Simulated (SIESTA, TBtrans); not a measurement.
# 9 atomic layers of AlP(001), P-terminated, between Fe(100) leads (relaxed at zero bias, lead layers held): electron transport, part 3 of 4

Aim: how much does the transmission of 9 atomic layers of AlP(001), P-terminated, between Fe(100) leads (relaxed at zero bias, lead layers held) hang on the level of theory, and what does each level cost? The current runs along the third cell vector; the first and last atoms are layers of the leads.

SIESTA 5.4.2 and TBtrans 5.4.2; PBE, numerical atomic orbitals (DZP), PseudoDojo norm-conserving files converted to PSML; other levels are named step by step (the session's first sound run).

So far. Step 3 (One principal layer of the lead): SIESTA lists orbital radii in bohr. The longest on the lead's atoms, 6.58 bohr, is 3.48 Å, so two such orbitals overlap up to 6.96 Å; the nearest atoms of layers two apart are 10.11 Å apart. The projectors of the pseudopotentials let the Hamiltonian reach a little farther than the overlap. Step 4 (The junction at zero bias, case PBE, DZP, periodic): This run is periodic; the leads' self-energies come in only at the next step.

### Step 5. Transmission at zero bias, case PBE, DZP, periodic

This step: PBE, numerical atomic orbitals (DZP), PseudoDojo norm-conserving files converted to PSML; Hamiltonian of the periodic cell between leads' self-energies (TBtrans 5.4.2).

T(E) comes from the Green function of the saved Hamiltonian with both leads attached, energy by energy.

The input, TBT.fdf:

```
TS.Voltage 0 eV
TBT.HS DEV.TSHS
%block TBT.k
  12 0 0 0.0
  0 12 0 0.0
  0 0 1 0.0
%endblock TBT.k
%block TBT.Contour.line
  from -1.02 eV to 1.02 eV
  delta 0.04 eV
  method mid-rule
%endblock TBT.Contour.line
TBT.T.Bulk true
TBT.DOS.Gf true
TBT.T.Eig 0
TBT.Elecs.Eta 0.0001 eV
%include DEV.fdf
```

Launch:

```sh
> OMP_NUM_THREADS=1 mpirun -n 4 tbtrans TBT.fdf > periodic.tbt0.out
```

Output:

```text
[set-up: chosen lines alone; mixer, timer, moment and ruler lines and repeats of a warning are left out throughout]
                           *  WELCOME TO TBtrans  *
reinit: Reading from file TBT.fdf
reinit: System Label: DEV
tbt: Number of transport k-points = 74
tbt: Electronic temperature (reference)             =  300.0000 K
tbt: No applied bias
tbt:           >> Electrodes <<
tbt: >> Left
tbt:   Chemical shift                               =    0.000000 eV
tbt:   Electronic temperature                       =  300.000000 K
tbt:   Electrode self-energy imaginary Eta          =  0.1000E-03 eV
tbt: >> Right
tbt:   Chemical shift                               =    0.000000 eV
tbt:   Electronic temperature                       =  300.000000 K
tbt:   Electrode self-energy imaginary Eta          =  0.1000E-03 eV
ts:              >> TBtrans contour <<
 Left principal cell is perfect!
 Right principal cell is perfect!
Region (19): [A]-device
  [ 13 -- 31 ]
  [ 1 -- 12 ]
  [ 13 -- 18 ]
  [ 32 -- 43 ]
  [ 24 -- 31 ]
Region (3): [TRI] device region
tbt: [memory] sum of electrode and sparse: 21.383 MB
tbt: Estimated file size of DEV.TBT_UP.nc: 11.038 MB
[...]
Currents (ensure entire Fermi function window):
Left -> Right, V [V] / I [A]:  0.00000     V /  0.00000     A
Left -> Right, V [V] / P [W]:  0.00000     V /  0.00000     W
[...]
tbt: Estimated file size of DEV.TBT_DN.nc: 11.038 MB
[...]
Currents (ensure entire Fermi function window):
Left -> Right, V [V] / I [A]:  0.00000     V /  0.00000     A
Left -> Right, V [V] / P [W]:  0.00000     V /  0.00000     W
```

The job ended after 30 min (4 MPI ranks of Arm Neoverse V2, shared host; peak memory 0.34 GiB).

This step gave:

* transmission of spin up: 0.01119
* transmission of spin down: 0.009629
* open channels, spin up: 4.037
* open channels, spin down: 1.735
* conductance: 0.01621 G₀
* conductance per area: 7.84e12 S/m²

Each spin. Table of transmission by energy, zero at the Fermi level:

```csv
energy (eV),up,down
-1.000,0.0212,0.00857
-0.960,0.0252,0.00805
-0.880,0.0166,0.0187
-0.760,0.0103,0.0216
-0.640,0.00704,0.0157
-0.520,0.00548,0.0132
-0.400,0.0132,0.0119
-0.280,0.00780,0.0143
-0.160,0.0107,0.0204
-0.040,0.00992,0.0347
0.000,0.0112,0.00963
0.040,0.0165,0.00754
0.160,0.00843,0.0333
0.240,0.0187,0.0120
0.280,0.00743,0.0170
0.320,0.0390,0.00150
0.400,0.0136,0.00206
0.520,0.00829,0.00498
0.640,0.0103,0.0293
0.760,0.0301,0.0251
0.880,0.0266,0.0254
1.000,0.0385,0.0291
```

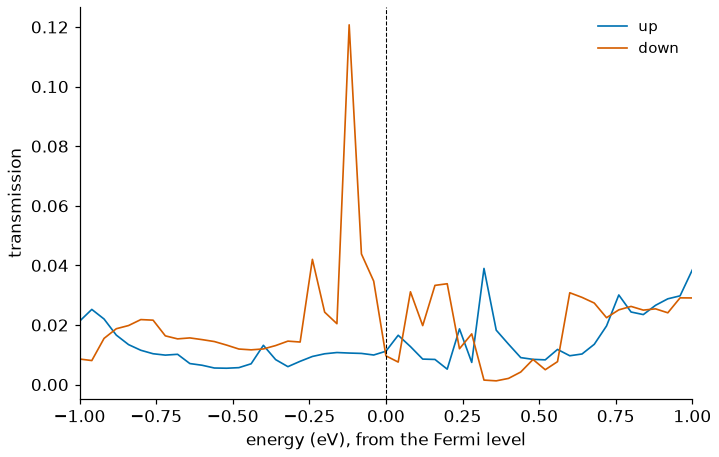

Transmission, plotted against energy.

At the mean Fermi level; k in fractions of b1, b2. Transmission by k, spin up, the first 40 of 74 rows:

```csv
k1,k2,weight,t
-0.4167,0,0.01389,0.004008
-0.3333,0,0.01389,0.00598
-0.25,0,0.01389,0.01081
-0.1667,0,0.01389,0.006806
-0.08333,0,0.01389,0.03158
0,0,0.006944,0.09391
0.5,0,0.006944,0.003893
-0.4167,0.08333,0.01389,0.002217
-0.3333,0.08333,0.01389,0.002746
-0.25,0.08333,0.01389,0.006106
-0.1667,0.08333,0.01389,0.003823
-0.08333,0.08333,0.01389,0.01199
0,0.08333,0.01389,0.03144
0.08333,0.08333,0.01389,0.01199
0.1667,0.08333,0.01389,0.003823
0.25,0.08333,0.01389,0.006106
0.3333,0.08333,0.01389,0.002746
0.4167,0.08333,0.01389,0.002217
0.5,0.08333,0.01389,0.001655
-0.4167,0.1667,0.01389,0.004055
-0.3333,0.1667,0.01389,0.009499
-0.25,0.1667,0.01389,0.006753
-0.1667,0.1667,0.01389,0.00957
-0.08333,0.1667,0.01389,0.004154
0,0.1667,0.01389,0.007269
0.08333,0.1667,0.01389,0.004154
0.1667,0.1667,0.01389,0.00957
0.25,0.1667,0.01389,0.006753
0.3333,0.1667,0.01389,0.009499
0.4167,0.1667,0.01389,0.004055
0.5,0.1667,0.01389,2.15e-4
-0.4167,0.25,0.01389,0.001593
-0.3333,0.25,0.01389,0.02358
-0.25,0.25,0.01389,0.06122
-0.1667,0.25,0.01389,0.004733
-0.08333,0.25,0.01389,0.006486
0,0.25,0.01389,0.01115
0.08333,0.25,0.01389,0.006486
0.1667,0.25,0.01389,0.004733
0.25,0.25,0.01389,0.06122
```

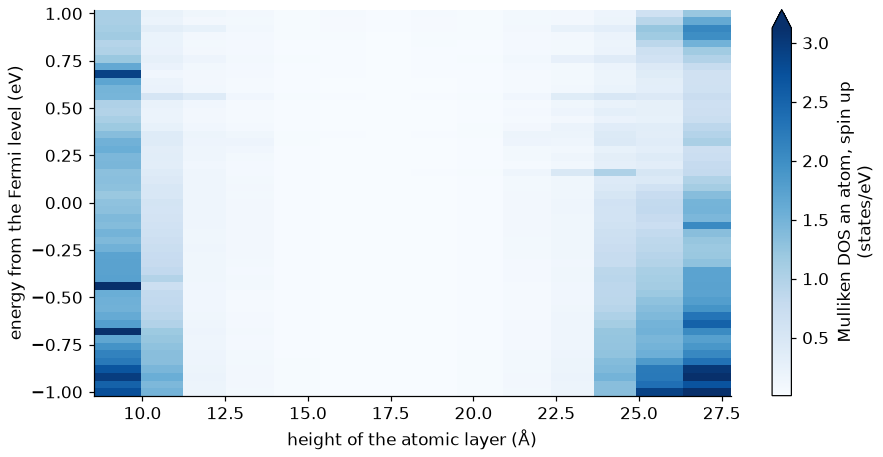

Mulliken DOS an atom, spin up over height of the atomic layer and energy from the Fermi level.

At the mean Fermi level; k in fractions of b1, b2. Transmission by k, spin down, the first 40 of 74 rows:

```csv
k1,k2,weight,t
-0.4167,0,0.01389,0.006931
-0.3333,0,0.01389,0.0189
-0.25,0,0.01389,0.05599
-0.1667,0,0.01389,0.002379
-0.08333,0,0.01389,0.003812
0,0,0.006944,0.003849
0.5,0,0.006944,0.03725
-0.4167,0.08333,0.01389,0.001306
-0.3333,0.08333,0.01389,0.009854
-0.25,0.08333,0.01389,0.003843
-0.1667,0.08333,0.01389,0.006586
-0.08333,0.08333,0.01389,0.00249
0,0.08333,0.01389,0.002713
0.08333,0.08333,0.01389,0.00249
0.1667,0.08333,0.01389,0.006586
0.25,0.08333,0.01389,0.003843
0.3333,0.08333,0.01389,0.009854
0.4167,0.08333,0.01389,0.001306
0.5,0.08333,0.01389,0.02017
-0.4167,0.1667,0.01389,1.44e-5
-0.3333,0.1667,0.01389,4.96e-4
-0.25,0.1667,0.01389,0.04191
-0.1667,0.1667,0.01389,0.0235
-0.08333,0.1667,0.01389,0.00688
0,0.1667,0.01389,0.002483
0.08333,0.1667,0.01389,0.00688
0.1667,0.1667,0.01389,0.0235
0.25,0.1667,0.01389,0.04191
0.3333,0.1667,0.01389,4.96e-4
0.4167,0.1667,0.01389,1.44e-5
0.5,0.1667,0.01389,0.004896
-0.4167,0.25,0.01389,2.93e-7
-0.3333,0.25,0.01389,6.11e-7
-0.25,0.25,0.01389,0.001642
-0.1667,0.25,0.01389,0.007211
-0.08333,0.25,0.01389,0.006555
0,0.25,0.01389,0.06687
0.08333,0.25,0.01389,0.006555
0.1667,0.25,0.01389,0.007211
0.25,0.25,0.01389,0.001642
```

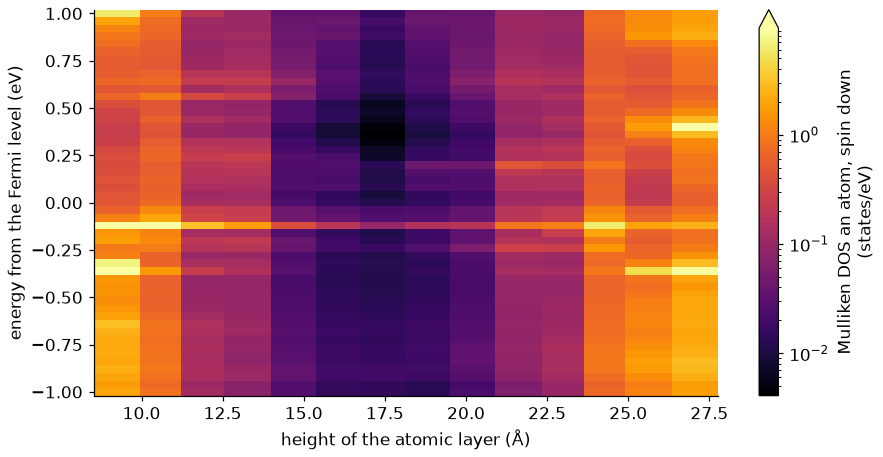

Mulliken DOS an atom, spin down over height of the atomic layer and energy from the Fermi level.

Each spin. Table of open channels of the lead by energy, zero at the Fermi level:

```csv
energy (eV),up,down
-1.000,5.36,4.30
-0.920,5.60,5.11
-0.800,5.14,5.37
-0.720,4.79,5.26
-0.600,4.65,4.98
-0.520,4.62,4.15
-0.400,4.62,3.68
-0.320,4.40,3.27
-0.200,4.18,2.15
-0.120,4.20,1.93
0.000,4.04,1.73
0.120,3.10,1.73
0.200,2.66,1.57
0.320,2.08,1.40
0.400,1.98,1.73
0.480,2.02,1.90
0.600,2.13,1.83
0.720,2.19,2.19
0.800,2.19,2.52
0.880,2.27,3.16
1.000,2.27,3.75
```

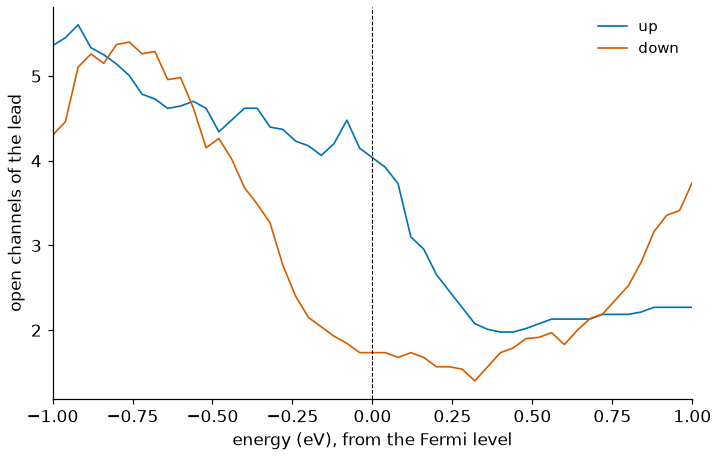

Open channels of the lead, plotted against energy.

Each spin; device region. Table of density of states by energy, zero at the Fermi level; read off at these points; values in states/eV:

```csv
energy (eV),up,down
-1.000,25.3,13.4
-0.920,23.8,15.2
-0.880,22.4,17.7
-0.760,16.3,15.6
-0.680,19.8,14.9
-0.640,16.3,16.4
-0.520,13.1,12.1
-0.440,15.9,10.7
-0.400,13.4,11.8
-0.280,11.3,9.88
-0.160,10.5,13.1
-0.040,10.2,9.76
0.000,10.2,6.00
0.040,9.24,5.56
0.160,9.15,6.22
0.280,6.93,7.27
0.400,6.68,27.0
0.520,5.32,6.04
0.640,6.48,7.88
0.680,8.91,6.96
0.760,7.75,6.5
0.880,9.96,12.9
0.920,11.0,12.6
1.000,7.36,22.3
```

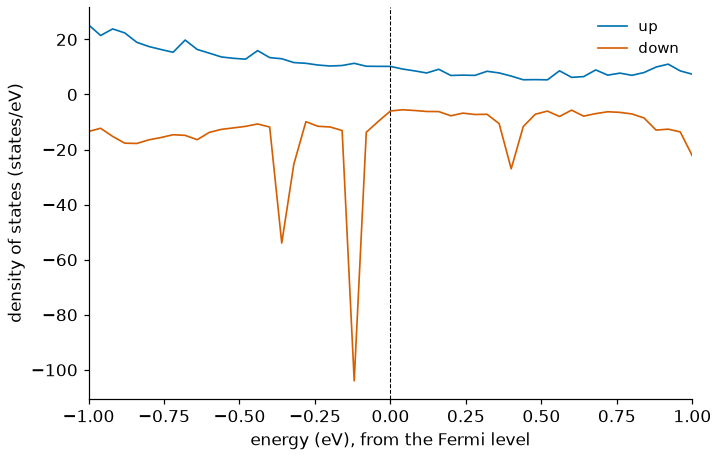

Density of states against energy. Down spins are drawn negative.

The conductance is 0.0162 G0. That is a thermal mean; T at the Fermi level itself gives 0.0104 G0, and T(E) is not smooth near it. The layers next to the electrodes carry up to 2.6 times the density of states of their neighbours, as a mean over the energy window, which a clean join to the bulk electrodes would not give, so these densities of states aren't the junction's own. In two junctions of this kind that were run again with their own Hamiltonian in the electrode layers, the excess vanished and the conductance moved by 4 and 5 % (one of them with a smaller broadening too); single k-points can move more. By hand: With G0 = 2e²/h = 77.48 µS, G = 0.0162 × 77.48 µS = 1.26 µS, a resistance of 796 kΩ a cell. Per area that is a resistance of 0.128 Ω µm². The largest transmission for spin up lies at k = (0.50, 0.50), 0.10. The largest transmission for spin down lies at k = (0.00, 0.25), 0.067.

### Step 6. The junction at zero bias, case basis SZP

This step: PBE, numerical atomic orbitals (SZP), PseudoDojo norm-conserving files converted to PSML; periodic run of the junction (SIESTA 5.4.2).

Changed here: basis SZP. A smaller basis is cheaper as a rule and a larger one more complete; the conductance shows what that is worth. The electrode was run again at this level first.

The input, DEV.fdf:

```
SystemLabel DEV
NumberOfAtoms 43
NumberOfSpecies 3
%block ChemicalSpeciesLabel
  1 26 Fe
  2 15 P
  3 13 Al
%endblock ChemicalSpeciesLabel
LatticeConstant 1.0 Ang
%block LatticeVectors
  4.002224 0.000000 0.000000
  0.000000 4.002224 0.000000
  0.000000 0.000000 36.285825
%endblock LatticeVectors
AtomicCoordinatesFormat Ang
%block AtomicCoordinatesAndAtomicSpecies
  0.000000 0.000000 0.707500 1
  2.001112 2.001112 0.707500 1
  2.001112 0.000000 2.122500 1
  0.000000 2.001112 2.122500 1
  0.000000 0.000000 3.537500 1
  2.001112 2.001112 3.537500 1
  2.001112 0.000000 4.952500 1
  0.000000 2.001112 4.952500 1
  0.000000 0.000000 6.367500 1
  2.001112 2.001112 6.367500 1
  2.001112 0.000000 7.782500 1
  0.000000 2.001112 7.782500 1
  -0.000000 0.000000 9.231392 1
  2.001112 2.001112 9.237559 1
  2.001112 -0.000000 10.692516 1
  -0.000000 2.001112 10.629944 1
  -0.000000 0.000000 11.771084 2
  2.001112 0.000000 13.304168 3
  2.001112 2.001112 14.671774 2
  -0.000000 2.001112 16.056305 3
  -0.000000 -0.000000 17.435126 2
  2.001112 0.000000 18.814770 3
  2.001112 2.001112 20.199641 2
  -0.000000 2.001112 21.567486 3
  -0.000000 -0.000000 23.097058 2
  2.001112 -0.000000 24.221905 1
  0.000000 2.001112 24.167163 1
  0.000000 0.000000 25.633256 1
  2.001112 2.001112 25.602369 1
  2.001112 0.000000 27.050771 1
  0.000000 2.001112 27.057187 1
  0.000000 0.000000 28.503325 1
  2.001112 2.001112 28.503325 1
  2.001112 0.000000 29.918325 1
  0.000000 2.001112 29.918325 1
  0.000000 0.000000 31.333325 1
  2.001112 2.001112 31.333325 1
  2.001112 0.000000 32.748325 1
  0.000000 2.001112 32.748325 1
  0.000000 0.000000 34.163325 1
  2.001112 2.001112 34.163325 1
  2.001112 0.000000 35.578325 1
  0.000000 2.001112 35.578325 1
%endblock AtomicCoordinatesAndAtomicSpecies
%block DM.InitSpin
  1 2.50
  2 2.50
  3 2.50
  4 2.50
  5 2.50
  6 2.50
  7 2.50
  8 2.50
  9 2.50
  10 2.50
  11 2.50
  12 2.50
  13 2.50
  14 2.50
  15 2.50
  16 2.50
  26 2.50
  27 2.50
  28 2.50
  29 2.50
  30 2.50
  31 2.50
  32 2.50
  33 2.50
  34 2.50
  35 2.50
  36 2.50
  37 2.50
  38 2.50
  39 2.50
  40 2.50
  41 2.50
  42 2.50
  43 2.50
%endblock DM.InitSpin
XC.Functional GGA
XC.Authors PBE
PAO.BasisSize SZP
PAO.EnergyShift 0.01 Ry
PAO.SplitNorm 0.15
Mesh.Cutoff 300 Ry
ElectronicTemperature 300 K
Spin polarized
MaxSCFIterations 200
SCF.MustConverge true
SCF.DM.Tolerance 0.0001
SCF.H.Tolerance 0.001 eV
SCF.Mixer.Method Pulay
SCF.Mixer.Weight 0.05
SCF.Mixer.History 10
WriteMullikenPop 1
%block kgrid.MonkhorstPack
  6 0 0 0.0
  0 6 0 0.0
  0 0 2 0.0
%endblock kgrid.MonkhorstPack
%block TS.Elecs
  Left
  Right
%endblock TS.Elecs
%block TS.Elec.Left
  HS ELEC.TSHS
  DM-init bulk
  chemical-potential Left
  semi-inf-direction -A3
  electrode-position 1
  bulk true
  Eta 0.0001 eV
  Out-of-core true
  tbt.Out-of-core false
%endblock TS.Elec.Left
%block TS.Elec.Right
  HS ELEC.TSHS
  DM-init bulk
  chemical-potential Right
  semi-inf-direction +A3
  electrode-position end -1
  bulk true
  Eta 0.0001 eV
  Out-of-core true
  tbt.Out-of-core false
%endblock TS.Elec.Right
%block TS.ChemPots
  Left
  Right
%endblock TS.ChemPots
%block TS.ChemPot.Left
  mu V/2
  contour.eq
    begin
      C-Left
      T-Left
    end
%endblock TS.ChemPot.Left
%block TS.Contour.C-Left
  part circle
  from -110.0 eV + V/2 to -10 kT + V/2
  points 40
  method g-legendre
%endblock TS.Contour.C-Left
%block TS.Contour.T-Left
  part tail
  from prev to inf
  points 10
  method g-fermi
%endblock TS.Contour.T-Left
%block TS.ChemPot.Right
  mu -V/2
  contour.eq
    begin
      C-Right
      T-Right
    end
%endblock TS.ChemPot.Right
%block TS.Contour.C-Right
  part circle
  from -110.0 eV - V/2 to -10 kT - V/2
  points 40
  method g-legendre
%endblock TS.Contour.C-Right
%block TS.Contour.T-Right
  part tail
  from prev to inf
  points 10
  method g-fermi
%endblock TS.Contour.T-Right
TS.Elecs.Neglect.Principal true
TS.Contours.Eq.Pole 2.5 eV
%block TS.Contours.nEq
  neq
%endblock TS.Contours.nEq
%block TS.Contour.nEq.neq
  part line
  from -|V|/2 - 5 kT to |V|/2 + 5 kT
  delta 0.02 eV
  method mid-rule
%endblock TS.Contour.nEq.neq
Diag.ParallelOverK true
SaveElectrostaticPotential true
DM.UseSaveDM true
SolutionMethod diagon
TS.HS.Save true
```

Launch:

```sh
> OMP_NUM_THREADS=1 mpirun -n 4 siesta DEV.fdf > szp.scf0.out
```

Output:

```text
[...]
initatomlists: Number of atoms, orbitals, and projectors:     43   523   774
siesta: k-grid: Number of k-points = 46
Attempting to read DM from file... Failed...
InitMesh: MESH = 48 x 48 x 384 = 884736
[...]
iscf     Eharris(eV)        E_KS(eV)     FreeEng(eV)     dDmax    Ef(eV) dHmax(eV)
[...]
scf:   96  -117105.043198  -117105.043197  -117105.121012  0.000060 -4.137206  0.001178
   scf:   97  -117105.043230  -117105.043203  -117105.121019  0.001216 -4.137107  0.001534
   scf:   98  -117105.043207  -117105.043205  -117105.121019  0.000107 -4.137116  0.000933
   scf:   99  -117105.043202  -117105.043204  -117105.121019  0.000086 -4.137103  0.000905
[...]
SCF Convergence by DM+H criterion
max |DM_out - DM_in|         :     0.0000861204
max |H_out - H_in|      (eV) :     0.0009046768
SCF cycle converged after 99 iterations
siesta:         Total = -117105.043204
siesta:         Fermi =      -4.137103
Job completed
```

Wall time 22 min (4 MPI ranks); peak memory 1.5 GiB.

Numbers from this step:

```
free energy  : -117105.1210 eV
Fermi energy : -4.137 eV
orbitals     : 523
```

Mulliken moment by element, in μB:

```csv
element,atoms,mean,spread (r.m.s.),least,largest
Fe,34,2.14,0.18,1.39,2.39
P,5,-0.05,0.06,-0.12,0.00
Al,4,-0.02,0.02,-0.04,-0.01
```

The atoms farthest from the mean of their element:

```csv
atom,"x, y, z (Å)",Mulliken moment (μB)
Fe27,"0.00, 2.00, 24.17",1.39
Fe15,"2.00, 0.00, 10.69",1.56
Fe13,"0.00, 0.00, 9.23",2.39
Fe28,"0.00, 0.00, 25.63",2.38
Fe30,"2.00, 0.00, 27.05",2.30
Fe31,"0.00, 2.00, 27.06",2.29
Fe12,"0.00, 2.00, 7.78",2.26
Fe14,"2.00, 2.00, 9.24",2.25
```

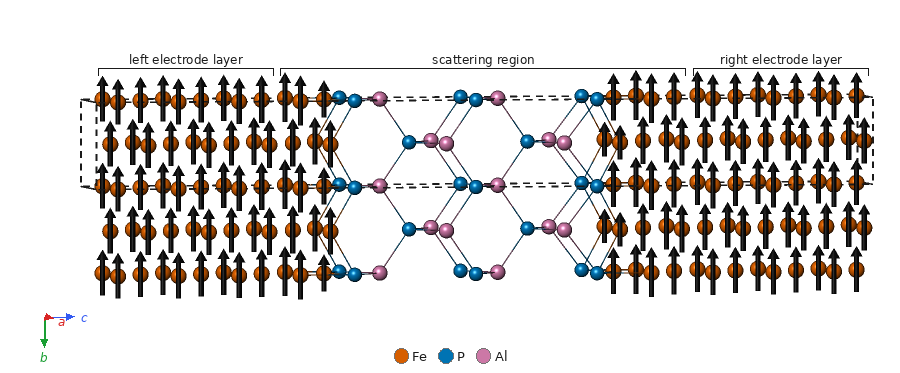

Mulliken moment as arrows, the longest 2.39 μB. Up and down stand for the sign. Arrows give size and sign along the axis of quantisation, drawn up and down the page. 1×2×1 cells are drawn. Some periodic images of atoms are drawn too.

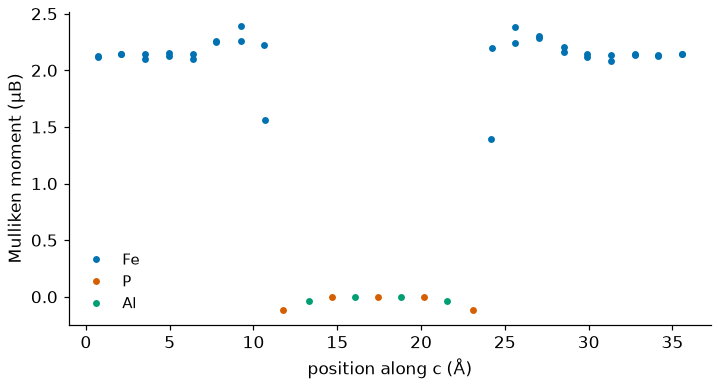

Mulliken moment along the cell.

The largest force on an atom between the electrode layers is 0.72 eV/Å.

[end of part 3 of 4]

[Logs are printed without paths, hosts, clocks, repeated set-up lines and the standing remarks that a program may print on its own settings, such as how far it seeks lower states.]

[Hosts, paths, dates, database ids (printed as entryN), source tags and the programs' standing remarks are cut or masked in the printed files.]

[The hand estimate by Mott's formula is printed only where it lies within 25 % of the full integral.]
